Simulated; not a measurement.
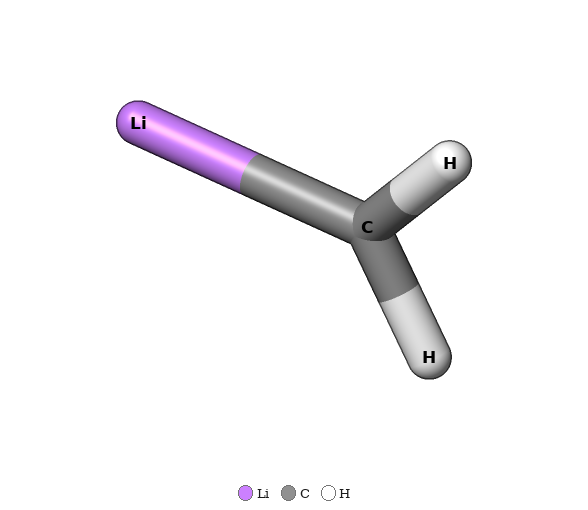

State: charge +1, singlet. The computed structure is the end point of a PBE0-D4/def2-TZVP optimisation. No frequency run is at hand to confirm it as a minimum. Properties computed with RKS PBE0-D4/def2-TZVPP.

Computed properties:

The species is CH2Li(+) (`[Li][CH2+]`).
- HOMO energy (Kohn–Sham orbital): −14.40 eV
- LUMO energy (Kohn–Sham orbital): −9.59 eV
- HOMO–LUMO gap: 4.81 eV

Timing: the PBE0-D4/def2-TZVPP run behind this (4 atoms in its input) took 0.35 s on 2 threads of Arm Neoverse V2. The host was shared with other jobs. The program was a development build.
